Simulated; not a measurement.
H3Si···HCl (doublet)

```xyz
6

Si    0.0005    0.0000   -0.2497
H    -0.0003    0.0000    2.2827
H     1.4335    0.0000   -0.6627
H    -0.7161    1.2411   -0.6623
H    -0.7161   -1.2411   -0.6623
Cl   -0.0001    0.0000    3.5857
```

These are results of UKS PBE0-D4/def2-SVP, not measurements.

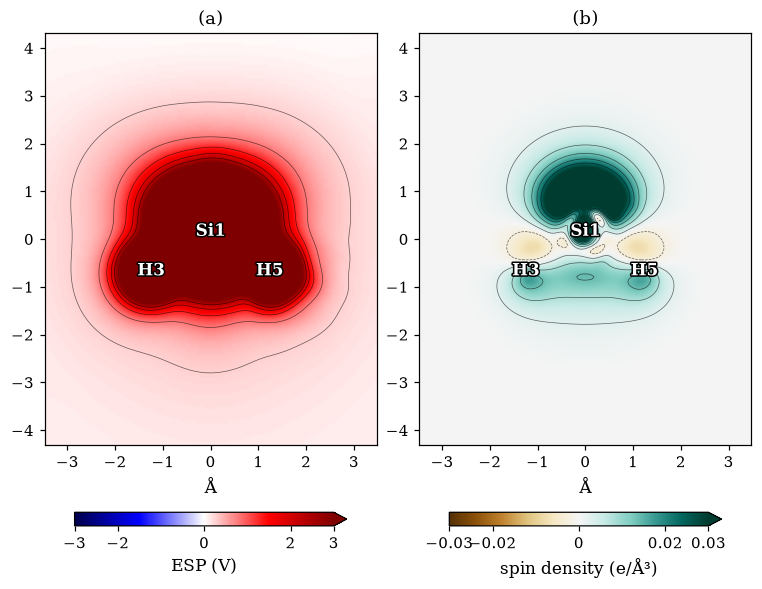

Figure 1. (a) electrostatic potential; (b) spin density on the plane of atoms H3, Si1 and H5.

Question: What does the map show?

Answer:
- The section cuts through Si and H sites.
- The unpaired spin (1 electron) lies mostly on Si1 (about 0.8), in electrons by Hirshfeld's partition.
- The potential has no marked negative region in this plane.

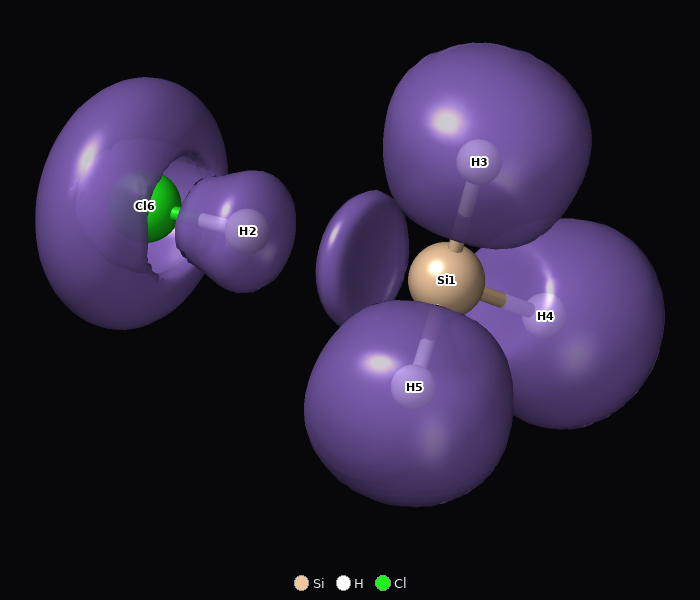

Figure 2. Isosurface of the ELF at 0.8 (purple), seen at a tilt. Only the valence region is drawn (cores and ρ < 0.01 e/Å³ removed).

Question: Identify the bonds, lone pairs and shells in this picture.

Answer: The ELF exceeds this value in four regions around hydrogen nuclei, one lobe on Si, pointing away from the bonds (non-bonding electrons) and one region wrapped around Cl (its lone pairs, merged into a ring or cap).


Si1···H2 (2.53 Å): the ELF climbs to about 1 towards the hydrogen, whose own shell it is. Cl–H (1.30 Å): the ELF climbs to about 1 towards the hydrogen.

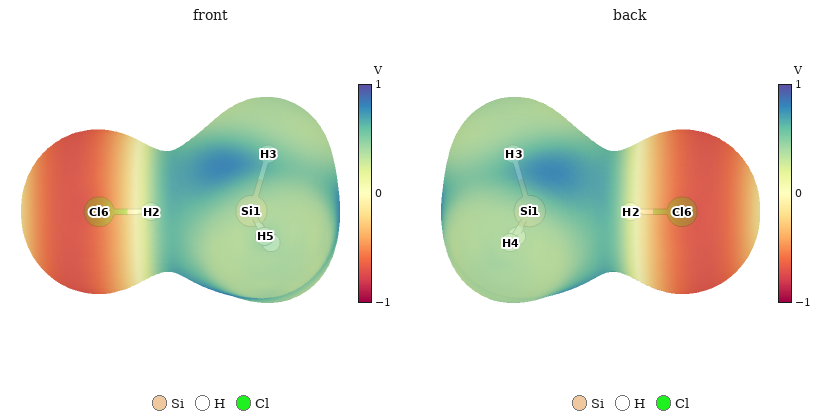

Figure 3. The molecular electrostatic potential painted on the density surface at 0.001 e/bohr³, seen from the front and from behind; red is negative and blue positive.

Question: Which sites attract a positive test charge, and which a negative one?

Answer: A positive charge is drawn to the negative regions and a negative charge to the positive ones. The most negative region (about −0.7 V) lies over Cl6, the most positive (about +0.8 V) over Si1.

Run time: the PBE0-D4/def2-SVP relaxation behind this (6 atoms in its input) needed 9.7 s of wall time on 2 threads of Intel Xeon Platinum 8259CL (Skylake/Cascade Lake), with a peak memory of 0.15 GiB. Launch command: `dft run input.yaml --threads 2 --pin off --max-ram 3072MiB --backend cpu --events-out ev --progress --plain --runs-dir out`. The host was shared, so the time is rough. The program was a development build.
